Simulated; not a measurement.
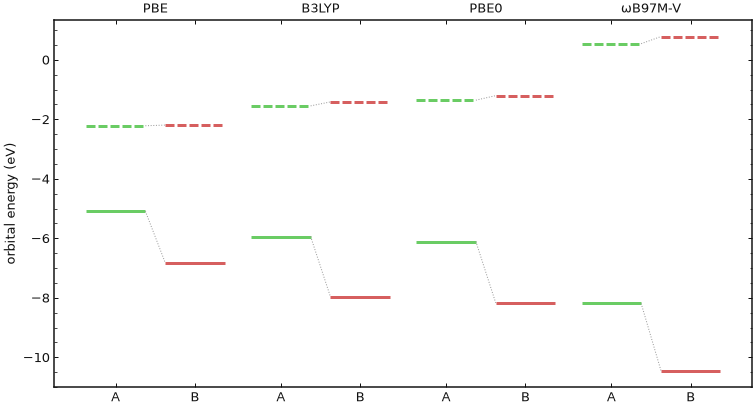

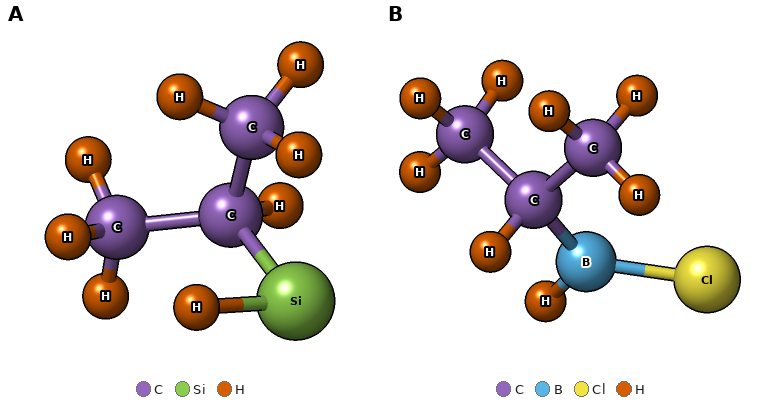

One change: A, C₃H₈Si (SMILES CC(C)[SiH]), becomes B, C₃H₈BCl (SMILES CC(C)BCl). SiH on C is replaced by BHCl (bound through B). HOMO (solid) and LUMO (dashed) computed in def2-TZVPP at PBE0-D4/def2-TZVP geometries, both minima by their frequencies, gas phase. Empty levels above zero depend strongly on the basis.

Q: What does the change do to HOMO and LUMO?

A: PBE: the HOMO falls by 1.73 eV, the LUMO rises by 0.02 eV, and the separation goes from 2.87 to 4.62 eV. B3LYP: the HOMO falls by 2.03 eV, the LUMO rises by 0.13 eV, and the separation goes from 4.39 to 6.55 eV. PBE0: the HOMO falls by 2.06 eV, the LUMO rises by 0.15 eV, and the separation goes from 4.75 to 6.97 eV. ωB97M-V: the HOMO falls by 2.26 eV, the LUMO rises by 0.24 eV, and the separation goes from 8.73 to 11.23 eV.

Q: Do the functionals agree on the effect?

A: They agree on the direction for both levels; the HOMO shift lies between −2.26 and −1.73 eV and the LUMO shift between 0.02 and 0.24 eV, while the separations themselves differ by up to 6.6 eV between functionals.

Known limits of this run: one conformer of each flexible molecule.
